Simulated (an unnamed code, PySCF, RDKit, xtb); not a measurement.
**Isomers of C2H8N2W, a sample narrowed down**

A sample of isomers of C2H8N2W is drawn. Aim: find which of them has the lowest free energy at 298.15 K, then its properties. The sample is small against all isomers, and the most stable one of this formula need not be in it. One structure proposed beforehand is put among the starts (marked given), to see whether the search confirms or beats it.

The funnel: GFN2-xTB relaxations, single points with a density functional, relaxations at PBE0-D4/def2-SVP, harmonic vibrations (at GFN2-xTB), and a last energy at a higher level. All values are calculated.

1 further run of the same task is left out (set aside as unsound or not needed).

## (1) Candidates

Isomers were drawn by moving bonds and hydrogen atoms under normal valences; this is a sample, not all of them. O–O, O–halogen and N–halogen bonds and N–N–N chains are not drawn. That gives 1 candidate.

```tsv
label	SMILES	spin
c501	[CH3][W]([CH3])(=[NH])=[NH]	singlet
```

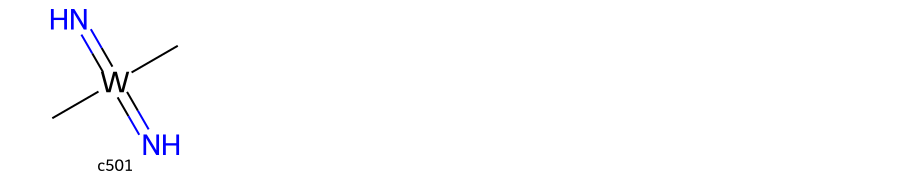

Structural formulas of the candidates.

Candidates are built by distance geometry, with a force field where one applies, in up to four conformers (letters a to d). 6 more come from a given structure, shaken or with two atoms exchanged.

## (2) First filter: tight binding

All 8 starts are relaxed the same way. One of them, c526 (given structure with two atoms exchanged), in full:

start.xyz

```xyz
13
c526
C      0.981650     0.061630    -1.871180
C      0.656440    -1.559160     0.911290
N     -1.786610     0.683080    -0.310830
N      1.140650     1.620430     0.724380
W      0.374870     0.309530    -0.212120
H     -2.225490     1.013920    -1.262700
H     -2.221860    -0.325980    -0.103690
H     -2.183920     1.362650     0.460640
H      1.657400    -1.802290     1.293650
H      0.331440    -2.439210     0.325350
H     -0.006310    -1.500110     1.802610
H      1.527480     0.174730    -2.729080
H      1.754260     2.400770     0.971680
```

Run with:

```bash
xtb start.xyz --gfn 2 --opt
```

The log of the run, shortened:

```text
* xtb version 6.7.1
[...]
          :  # basis functions                  34          :
[...]
          :  # electrons                        32          :
[...]
          :  Hamiltonian                  GFN2-xTB          :
[...]
          :  net charge                          0          :
          :  unpaired electrons                  0          :
[...]
   *** convergence criteria satisfied after 31 iterations ***
[...]
   *** GEOMETRY OPTIMIZATION CONVERGED AFTER 38 ITERATIONS ***
[...]
   *** convergence criteria satisfied after 4 iterations ***
[...]
         ::                     SUMMARY                     ::
         :::::::::::::::::::::::::::::::::::::::::::::::::::::
         :: total energy             -16.485793133819 Eh    ::
         :: gradient norm              0.000853871475 Eh/a0 ::
         :: HOMO-LUMO gap              1.344670749310 eV    ::
         ::.................................................::
         :: SCC energy               -16.678818193184 Eh    ::
         :: -> isotropic ES            0.025919282065 Eh    ::
         :: -> anisotropic ES          0.011243479549 Eh    ::
         :: -> anisotropic XC          0.013297619249 Eh    ::
         :: -> dispersion             -0.007706544887 Eh    ::
         :: repulsion energy           0.193025059365 Eh    ::
         :: add. restraining           0.000000000000 Eh    ::
         :: total charge               0.000000000000 e     ::
         :::::::::::::::::::::::::::::::::::::::::::::::::::::
[...]
        16        2.0000           -0.3126973              -8.5089 (HOMO)
        17                         -0.2632816              -7.1643 (LUMO)
[...]
     #   Z          covCN         q      C6AA      α(0)
     1   6 C        1.878    -0.155    35.540     9.629
     2   6 C        3.687    -0.109    22.790     6.833
     3   7 N        3.214    -0.248    26.436     7.636
     4   7 N        1.743    -0.296    28.450     7.894
     5  74 W        3.391    -0.151   572.931    52.792
     6   1 H        0.860     0.215     1.032     1.591
     7   1 H        0.860     0.201     1.102     1.644
     8   1 H        0.860     0.193     1.141     1.674
     9   1 H        0.924     0.054     2.267     2.355
    10   1 H        0.922     0.046     2.367     2.406
    11   1 H        0.924     0.046     2.368     2.406
    12   1 H        0.925     0.037     2.488     2.467
    13   1 H        0.860     0.165     1.303     1.788
[...]
     #   Z sym  total        # sym  WBO       # sym  WBO       # sym  WBO
 ---------------------------------------------------------------------------
     1   6 C    3.764 --     5 W    2.657    12 H    0.930     4 N    0.101
     2   6 C    3.965 --     5 W    1.067     9 H    0.952    11 H    0.939
                            10 H    0.888
     3   7 N    3.378 --     8 H    0.940     7 H    0.932     6 H    0.924
                             5 W    0.492
     4   7 N    3.391 --     5 W    2.289    13 H    0.894     1 C    0.101
     5  74 W    6.897 --     1 C    2.657     4 N    2.289     2 C    1.067
                             3 N    0.492    10 H    0.101
     6   1 H    0.953 --     3 N    0.924
     7   1 H    0.959 --     3 N    0.932
     8   1 H    0.963 --     3 N    0.940
     9   1 H    0.997 --     2 C    0.952
    10   1 H    0.998 --     2 C    0.888     5 W    0.101
[...]
molecular dipole:
                 x           y           z       tot (Debye)
 q only:       -1.900       0.245      -0.430
   full:       -3.290       0.104      -0.010       8.366
molecular quadrupole (traceless):
[...]
          | TOTAL ENERGY              -16.485793133819 Eh   |
          | GRADIENT NORM               0.000853871475 Eh/α |
          | HOMO-LUMO GAP               1.344670749310 eV   |
           -------------------------------------------------
[...]
```

## (3) Distinct minima at GFN2-xTB

8 of the 8 relaxations converged; the search merged 4 into others by its test of bonds and energy. 4 distinct structures remain:

```tsv
label	start	SMILES after	spin	energy (kcal/mol)	note
c208	altered	[CH3][W]([CH3])(=[NH])=[NH]	singlet	0.0	
c695	altered	[CH3][W]([CH3])(=[NH])=[NH]	triplet	50.1	
c526	altered	[CH][W]([CH3])([NH])[NH3] ‡	singlet	68.1	
c039	altered	[CH][W]([CH3])([NH])[NH].[H][H] ‡	triplet	103.9	loosely bound
```

‡ marks the bonded skeleton alone, with all bonds drawn single: no Lewis structure was assigned that passes a check against the bond lengths.

GFN2-xTB has no spin polarisation, so it can't rank spin states and is rough for open shells.

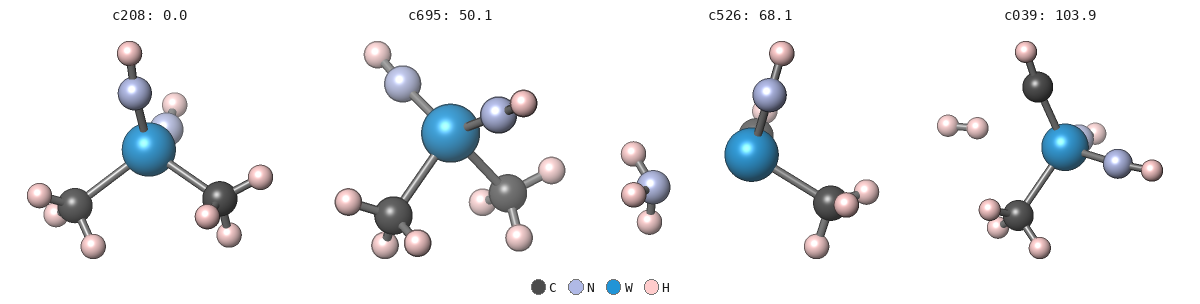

The 4 lowest minima that did not fall apart, with their GFN2-xTB energies in kcal/mol.

## (4) Single points on the low minima

A choice of the minima (the low ones first, few conformers of a pattern, up to a cap) and the lowest that fell apart get a single point at r2SCAN-D4/def2-SVP on the tight-binding geometry. Some singlets are also tried as triplets at the same geometry (label ending in t). The first, c208:

input.yaml

```yaml
crystal:
  periodic: [false, false, false]
  atoms:
    - symbol: C
      position_ang: [-1.735576, 0.700355, -0.219379]
    - symbol: C
      position_ang: [0.616123, -1.641162, 1.018704]
    - symbol: N
      position_ang: [1.085672, 0.061937, -1.681259]
    - symbol: "N"
      position_ang: [1.164521, 1.535632, 0.967456]
    - symbol: W
      position_ang: [0.411023, 0.273977, -0.043589]
    - symbol: H
      position_ang: [-2.163458, 0.769822, -1.230712]
    - symbol: H
      position_ang: [-2.191170, -0.207906, 0.252030]
    - symbol: H
      position_ang: [-2.126107, 1.566672, 0.336154]
    - symbol: H
      position_ang: [1.625434, -2.004701, 1.258350]
    - symbol: H
      position_ang: [0.130658, -2.448861, 0.434642]
    - symbol: H
      position_ang: [0.077842, -1.572638, 1.987089]
    - symbol: H
      position_ang: [1.672594, 0.191573, -2.509645]
    - symbol: H
      position_ang: [1.784445, 2.293540, 1.265566]
basis:
  gaussian: {orbitals: def2-SVP}
hamiltonian: {xc: r2scan, dispersion: d4}
scf: {lower_state_search: off}
output: {orbitals: {seedname: orbitals}}
```

Run with:

```bash
dft run input.yaml --threads 2 --pin off --max-ram 6090MiB --events-out events.jsonl --progress --plain --runs-dir runs
```

The log of the run, shortened:

```text
Warning: RAYON_NUM_THREADS=2 ignored (pool sized by the plan → 2); use --threads N
Functional definition: r2SCAN
  name "r2SCAN"
[...]
1431 factors; their error is unknown
[...]
mean field -7005.28611736 eV, -257.4395164597 hartree, gradient 2.9e-6 eV, S^2 0.000000; 0 other end points of the search recorded, 0 dependent functions left out
reference -7005.28614083 eV, -257.4395173222 hartree; 24, 24 occupied and 104, 104 virtual orbitals, 1431 factors
Total energy: -7005.35968593 eV, -257.4422200546 hartree
Checks for a lower state left out: stability, starts, cluster_reference, orbital_swaps, neighbouring_geometries, increment
```

It took 1.6 s on 2 threads of Intel Xeon 6975P-C (Granite Rapids), shared host; peak memory 0.18 GiB.

Relative energies in kcal/mol, each column from its lowest structure that stays in one piece:

```tsv
label	SMILES	spin	GFN2-xTB	r2SCAN-D4/def2-SVP
c208	[CH3][W]([CH3])(=[NH])=[NH]	singlet	0.0	0.0
c526	[CH][W]([CH3])([NH])[NH3] ‡	singlet	68.1	53.0
c695	[CH3][W]([CH3])(=[NH])=[NH]	triplet	50.1	66.3
c526t	[CH][W]([CH3])([NH])[NH3] ‡	triplet	–	98.5
c039	[CH][W]([CH3])([NH])[NH].[H][H] ‡	triplet	103.9	101.6
```

‡ marks the bonded skeleton alone, with all bonds drawn single: no Lewis structure was assigned that passes a check against the bond lengths.

## (5) Third filter: density-functional geometries

3 candidates are relaxed at PBE0-D4/def2-SVP (chosen among the lowest in one piece, with other spins of them). The first, c208:

Edit input.yaml of step 4 so:

```diff
@@ -1 +1,4 @@
+basis:
+  gaussian:
+    orbitals: def2-SVP
 crystal:
@@ -7,3 +10,3 @@
       position_ang: [0.616123, -1.641162, 1.018704]
-    - symbol: N
+    - symbol: "N"
       position_ang: [1.085672, 0.061937, -1.681259]
@@ -29,6 +32,8 @@
       position_ang: [1.784445, 2.293540, 1.265566]
-basis:
-  gaussian: {orbitals: def2-SVP}
-hamiltonian: {xc: r2scan, dispersion: d4}
-scf: {lower_state_search: off}
-output: {orbitals: {seedname: orbitals}}
+hamiltonian:
+  xc: pbe0
+  dispersion: d4
+scf:
+  lower_state_search: off
+relax:
+  f_tol: 0.006
```

Run with:

```bash
dft run input.yaml --threads 2 --pin off --max-ram 6090MiB --events-out events.jsonl --progress --plain --runs-dir runs
```

The log of the run, shortened:

```text
Warning: RAYON_NUM_THREADS=2 ignored (pool sized by the plan → 2); use --threads N
[...]
Functional definition: PBE0
  name "PBE0"
[...]
1437 factors; integrals over basis functions are off by at most 3.2e-4 eV
[...]
mean field -7000.59240934 eV, -257.2670258714 hartree, gradient 1.7e-6 eV, S^2 0.000000; 0 other end points of the search recorded, 0 dependent functions left out
[...]
reference -7000.59246169 eV, -257.2670277951 hartree; 24, 24 occupied and 104, 104 virtual orbitals, 1437 factors
relax step   1: F+E_penalty+E_count = -7000.83991120 eV  Δ(F+E_penalty+E_count) = +0.000e0 eV  max|allowed force component| = 1.268e0 eV/Å  Δτ_max = 0.0000 Å  (18 SCF iters, accepted)
[...]
relax step   4: F+E_penalty+E_count = -7001.06874416 eV  Δ(F+E_penalty+E_count) = -3.667e-3 eV  max|allowed force component| = 2.253e-1 eV/Å  Δτ_max = 0.2000 Å  (22 SCF iters, accepted)
[...]
Atom 4 at     0.311392     0.169338    -0.009129 Å, force     0.001732    -0.000730    -0.002664 eV/Å
Atom 5 at    -1.889339     1.594525    -0.842393 Å, force     0.000415    -0.005302     0.005453 eV/Å
Atom 6 at    -2.259089    -0.146638    -0.753297 Å, force     0.003686     0.005779     0.004708 eV/Å
Atom 7 at    -2.184933     0.846608     0.748477 Å, force     0.000523     0.000455    -0.003627 eV/Å
Atom 8 at     1.709232    -1.839223     1.248236 Å, force     0.000168    -0.000200     0.000028 eV/Å
Atom 9 at     0.144552    -2.439967     0.642734 Å, force    -0.000034    -0.000942     0.000405 eV/Å
Atom 10 at     0.219663    -1.447782     2.144737 Å, force     0.000028     0.000287    -0.000172 eV/Å
Atom 11 at     1.587792     0.062191    -2.386504 Å, force    -0.000479     0.000041     0.000292 eV/Å
Atom 12 at     1.754949     2.250983     0.927636 Å, force     0.000345    -0.000588    -0.000964 eV/Å
Dipole moment:     0.063438     0.046316    -0.033285 e Å
Checks for a lower state left out: stability, starts, cluster_reference, orbital_swaps, neighbouring_geometries, increment
```

Wall time 31 s (2 threads of Intel Xeon 6975P-C (Granite Rapids), shared host); peak memory 0.3 GiB.

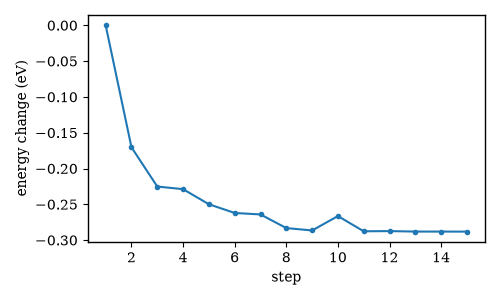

Energy along the run, all evaluated steps.

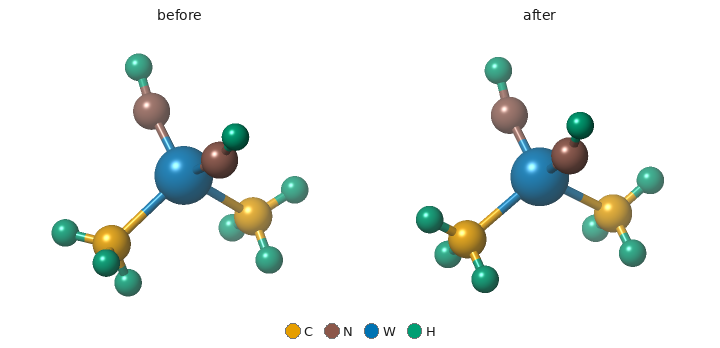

Before and after, at one scale.

After the run. Bond lengths: C1–W5 2.121 Å, C2–W5 2.121 Å, N3–W5 1.751 Å, N4–W5 1.751 Å, C1–H6 1.101 Å, C1–H7 1.105 Å, C1–H8 1.104 Å, C2–H9 1.101 Å, C2–H10 1.104 Å, C2–H11 1.104 Å, N3–H12 1.015 Å, N4–H13 1.015 Å. Some angles: C1–W5–C2 114.3°, C1–W5–N3 107.2°, C1–W5–N4 107.3°, C2–W5–N3 107.3°, C2–W5–N4 107.3°, N3–W5–N4 113.7°, W5–C1–H6 113.4°, W5–C1–H7 109.2°, W5–C1–H8 109.2°, W5–C2–H9 113.4°.

## (6) The relaxed candidates

```tsv
label	spin	r2SCAN-D4/def2-SVP (kcal/mol)	PBE0-D4/def2-SVP, relaxed (kcal/mol)	time
c208	singlet	0.0	0.0	31 s
c526	singlet	53.0	46.3	23 s
c695	triplet	66.3	65.4	2.3 min
```

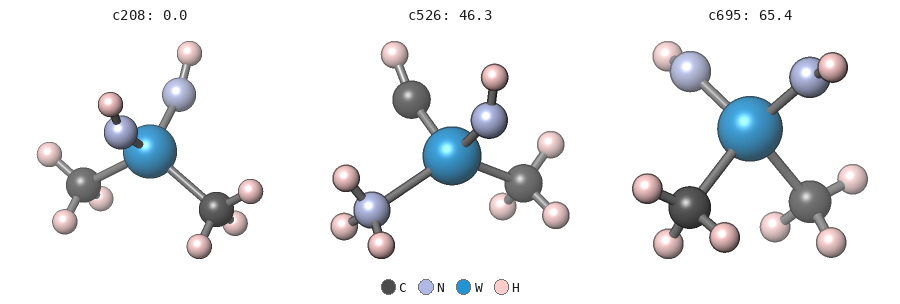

The relaxed structures, with energies at PBE0-D4/def2-SVP in kcal/mol.

## (7) Are they minima? Harmonic frequencies

The lowest few go on as finalists. In this search the thermal terms come from GFN2-xTB at its own nearest minimum. The first, c208:

start.xyz

```xyz
13
c208
C     -1.733316     0.681878    -0.245916
C      0.643607    -1.586188     1.134366
N      0.961778    -0.120847    -1.608631
N      1.085713     1.493362     0.835092
W      0.311392     0.169338    -0.009129
H     -1.889339     1.594525    -0.842393
H     -2.259089    -0.146638    -0.753297
H     -2.184933     0.846608     0.748477
H      1.709232    -1.839223     1.248236
H      0.144552    -2.439967     0.642734
H      0.219663    -1.447782     2.144737
H      1.587792     0.062191    -2.386504
H      1.754949     2.250983     0.927636
```

Run with:

```bash
xtb start.xyz --gfn 2 --ohess tight
```

The log of the run, shortened:

```text
* xtb version 6.7.1
[...]
          :  # basis functions                  34          :
[...]
          :  # electrons                        32          :
[...]
          :  Hamiltonian                  GFN2-xTB          :
[...]
          :  net charge                          0          :
          :  unpaired electrons                  0          :
[...]
   *** convergence criteria satisfied after 26 iterations ***
[...]
   *** GEOMETRY OPTIMIZATION CONVERGED AFTER 12 ITERATIONS ***
[...]
   *** convergence criteria satisfied after 4 iterations ***
[...]
         ::                     SUMMARY                     ::
         :::::::::::::::::::::::::::::::::::::::::::::::::::::
         :: total energy             -16.594202237408 Eh    ::
         :: gradient norm              0.000092830178 Eh/a0 ::
         :: HOMO-LUMO gap              2.129047746884 eV    ::
         ::.................................................::
         :: SCC energy               -16.778262667817 Eh    ::
         :: -> isotropic ES            0.023018887122 Eh    ::
         :: -> anisotropic ES          0.008673455380 Eh    ::
         :: -> anisotropic XC          0.010610146433 Eh    ::
         :: -> dispersion             -0.007810736219 Eh    ::
         :: repulsion energy           0.184060430409 Eh    ::
         :: add. restraining           0.000000000000 Eh    ::
         :: total charge               0.000000000000 e     ::
         :::::::::::::::::::::::::::::::::::::::::::::::::::::
[...]
        16        2.0000           -0.3563810              -9.6976 (HOMO)
        17                         -0.2781391              -7.5685 (LUMO)
[...]
molecular dipole:
                 x           y           z       tot (Debye)
 q only:       -0.375      -0.272       0.198
   full:       -0.876      -0.635       0.464       2.991
molecular quadrupole (traceless):
[...]
          | TOTAL ENERGY              -16.594202239212 Eh   |
          | TOTAL ENTHALPY            -16.492724237294 Eh   |
          | TOTAL FREE ENERGY         -16.535508632380 Eh   |
          | GRADIENT NORM               0.000091763077 Eh/α |
[...]
```

## (8) Zero-point energy and free-energy terms

As xtb prints them, at 298.15 K, with its own treatment of low modes:

```tsv
label	SMILES	spin	lowest mode (cm⁻¹)	zero-point (kcal/mol)	G − E (kcal/mol)
c208	[CH3][W]([CH3])(=[NH])=[NH]	singlet	69i	57.6	36.8
c526	[CH][W]([CH3])([NH])[NH3] ‡	singlet	80	59.2	37.0
c695	[CH3][W]([CH3])(=[NH])=[NH]	triplet	56	56.7	34.7
```

‡ marks the bonded skeleton alone, with all bonds drawn single: no Lewis structure was assigned that passes a check against the bond lengths.

c208 keeps an imaginary mode, so the thermal terms were not taken at a true minimum.

## (9) Energies at the top level

Single points at CCSD(T)/def2-SVP on the refined geometries decide the order.

c208, CCSD(T)/def2-SVP:

input.yaml

```yaml
crystal:
  periodic: [false, false, false]
  atoms:
    - {symbol: C, position_ang: [-1.733316, 0.681878, -0.245916]}
    - {symbol: C, position_ang: [0.643607, -1.586188, 1.134366]}
    - {symbol: N, position_ang: [0.961778, -0.120847, -1.608631]}
    - {symbol: N, position_ang: [1.085713, 1.493362, 0.835092]}
    - {symbol: W, position_ang: [0.311392, 0.169338, -0.009129]}
    - {symbol: H, position_ang: [-1.889339, 1.594525, -0.842393]}
    - {symbol: H, position_ang: [-2.259089, -0.146638, -0.753297]}
    - {symbol: H, position_ang: [-2.184933, 0.846608, 0.748477]}
    - {symbol: H, position_ang: [1.709232, -1.839223, 1.248236]}
    - {symbol: H, position_ang: [0.144552, -2.439967, 0.642734]}
    - {symbol: H, position_ang: [0.219663, -1.447782, 2.144737]}
    - {symbol: H, position_ang: [1.587792, 0.062191, -2.386504]}
    - {symbol: H, position_ang: [1.754949, 2.250983, 0.927636]}
basis:
  gaussian: {orbitals: def2-SVP}
correlation: {method: ccsd_t, frozen_orbitals: {W: 0, C: 1, H: 0, "N": 1}}
```

Run with:

```bash
dft run input.yaml --threads 2 --pin off --max-ram 6090MiB --events-out events.jsonl --progress --plain --runs-dir runs
```

The log of the run, shortened:

```text
Warning: RAYON_NUM_THREADS=2 ignored (pool sized by the plan → 2); use --threads N
Functional definition: HF
  name "HF"
[...]
1316 factors; integrals over basis functions are off by at most 1.1e-3 eV
[...]
mean field -6952.83757051 eV, -255.5120679135 hartree, gradient 2.3e-6 eV, S^2 0.000000; 0 other end points of the search recorded, 0 dependent functions left out
4 core orbitals not correlated: weight in the atoms' cores, before any rotation towards them, 1.000 or more for the frozen orbitals, at most 0.000 for the correlated occupied ones
reference -6952.83757051 eV, -255.5120679135 hartree; 20, 20 occupied and 104, 104 virtual orbitals, 1316 factors
second order -28.06107347 eV of doubles, -0.00000000 eV of singles
cycle   1  -26.20863558 eV  change     1.9e0 eV  update   2.4e-1
[...]
cycle  11  -27.79202260 eV  change    2.7e-5 eV  update   1.3e-5
perturbative correction -1.34740165 eV, -0.0495160972 hartree
Total energy: -6981.97699475 eV, -256.5829220030 hartree
```

It took 14 s on 2 threads of Intel Xeon 6975P-C (Granite Rapids), shared host; peak memory 1 GiB.

## (10) c208 at MP2/def2-TZVPP

Edit input.yaml of step 9 so:

```diff
@@ -6,3 +6,3 @@
     - {symbol: N, position_ang: [0.961778, -0.120847, -1.608631]}
-    - {symbol: N, position_ang: [1.085713, 1.493362, 0.835092]}
+    - {symbol: "N", position_ang: [1.085713, 1.493362, 0.835092]}
     - {symbol: W, position_ang: [0.311392, 0.169338, -0.009129]}
@@ -17,3 +17,6 @@
 basis:
-  gaussian: {orbitals: def2-SVP}
-correlation: {method: ccsd_t, frozen_orbitals: {W: 0, C: 1, H: 0, "N": 1}}
+  gaussian:
+    orbitals: def2-TZVPP
+correlation:
+  method: mp2
+  frozen_orbitals: {W: 0, C: 1, H: 0, "N": 1}
```

Run with:

```bash
dft run input.yaml --threads 2 --pin off --max-ram 6090MiB --events-out events.jsonl --progress --plain --runs-dir runs
```

The log of the run:

```text
Warning: RAYON_NUM_THREADS=2 ignored (pool sized by the plan → 2); use --threads N
[... 2 set-up lines as earlier in the session ...]
  exchange = exact_x
  correlation = 0
1756 factors; integrals over basis functions are off by at most 1.1e-3 eV
mean field evaluation 1: about -6950.7028 eV, gradient 6.6e1 eV
mean field evaluation 2: about -6950.9213 eV, gradient 6.7e1 eV
mean field evaluation 4: about -6959.3700 eV, gradient 1.2e1 eV
mean field evaluation 8: about -6959.7698 eV, gradient 5.5e-1 eV
mean field -6959.77168712 eV, -255.7668919990 hartree, gradient 1.6e-6 eV, S^2 0.000000; 0 other end points of the search recorded, 0 dependent functions left out
4 core orbitals not correlated: weight in the atoms' cores, before any rotation towards them, 1.000 or more for the frozen orbitals, at most 0.000 for the correlated occupied ones
reference -6959.77168712 eV, -255.7668919990 hartree; 20, 20 occupied and 268, 268 virtual orbitals, 1756 factors
second order -35.58757152 eV of doubles, -0.00000000 eV of singles
Total energy: -6995.35925864 eV, -257.0747111304 hartree
```

It took 6.9 s on 2 threads of Intel Xeon 6975P-C (Granite Rapids), shared host; peak memory 0.84 GiB.

(Part 1 of 2 ends here.)
